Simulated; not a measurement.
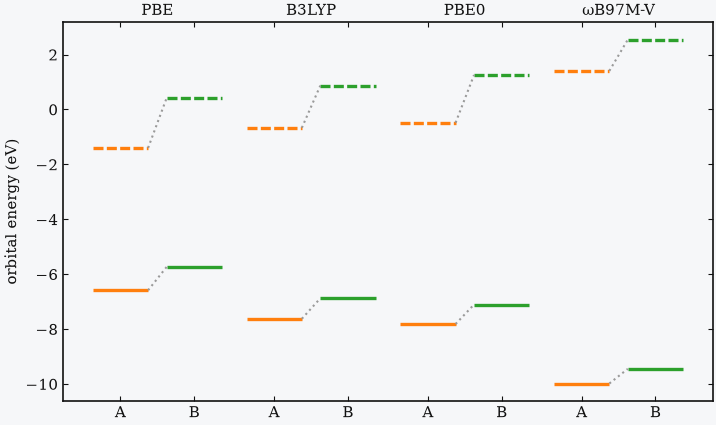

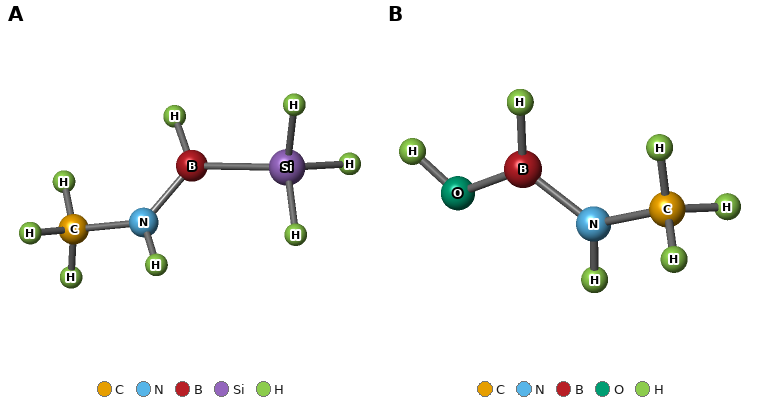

One change: A, CH₈BNSi (SMILES CNB[SiH3]), becomes B, CH₆BNO (SMILES CNBO). SiH₃ on B is replaced by OH. HOMO (solid) and LUMO (dashed) computed in def2-TZVPP at PBE0-D4/def2-TZVP geometries, both minima by their frequencies, gas phase. Empty levels above zero depend strongly on the basis.

What does the change do to HOMO and LUMO?

Answer. PBE: the HOMO rises by 0.85 eV, the LUMO rises by 1.81 eV, and the separation goes from 5.19 to 6.15 eV. B3LYP: the HOMO rises by 0.75 eV, the LUMO rises by 1.54 eV, and the separation goes from 6.96 to 7.75 eV. PBE0: the HOMO rises by 0.71 eV, the LUMO rises by 1.74 eV, and the separation goes from 7.33 to 8.36 eV. ωB97M-V: the HOMO rises by 0.53 eV, the LUMO rises by 1.14 eV, and the separation goes from 11.39 to 11.99 eV.

Do the functionals agree on the effect?

Answer. They agree on the direction for both levels; the HOMO shift lies between 0.53 and 0.85 eV and the LUMO shift between 1.14 and 1.81 eV, while the separations themselves differ by up to 6.2 eV between functionals.

Note: one conformer of each flexible molecule.
